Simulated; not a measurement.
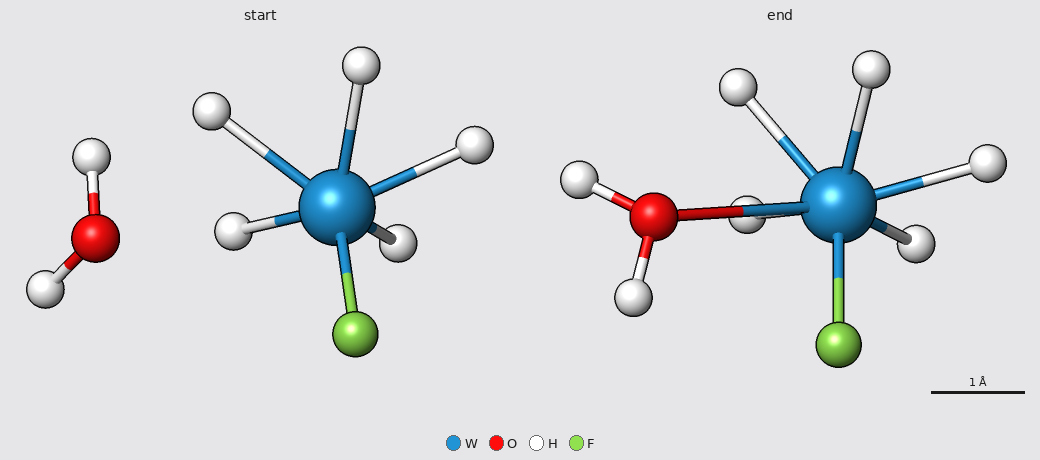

The structure of WH₇OF before (left) and after (right) a relaxation, at one scale.

A ball-and-stick model, seen at a tilt.

The run was meant to prepare an end point of a later path (reaction) calculation, from a guessed geometry; whether the relaxed structure still is that end point isn't judged here.

Level of theory: RKS r2SCANh/def2-SVP. (no spin polarisation; force threshold 0.03 eV/Å; at most 50 steps)

**Summarise the run.**

The atom that moves furthest after the best rigid fit is an H atom (0.93 Å). Largest moves by element: H 0.93 Å, O 0.59 Å, F 0.42 Å, W 0.20 Å. Some distances before and after: O–W 3.130 → 2.396 Å, H–W 3.463 → 2.947 Å, F–W 1.829 → 1.864 Å, H–O 0.984 → 0.964 Å. New bonds form, among them: O–W (3.13 → 2.40 Å). Among the angles between lasting bonds that change: F–W–H 122.6° → 134.0°, H–O–H 102.7° → 108.3°, H–W–F 110.6° → 106.1°. After 14 geometry steps the energy has fallen by 31.2 kJ/mol. Largest force component: 0.86 eV/Å at the start, 0.013 eV/Å at the end.

Cost: the r2SCANh/def2-SVP relaxation behind this (10 atoms in its input) took 67 s of wall time on 2 threads of Intel Xeon Platinum 8259CL (Skylake/Cascade Lake), with a peak memory of 0.24 GiB. The host was shared, so the time is rough. The program was a development build.
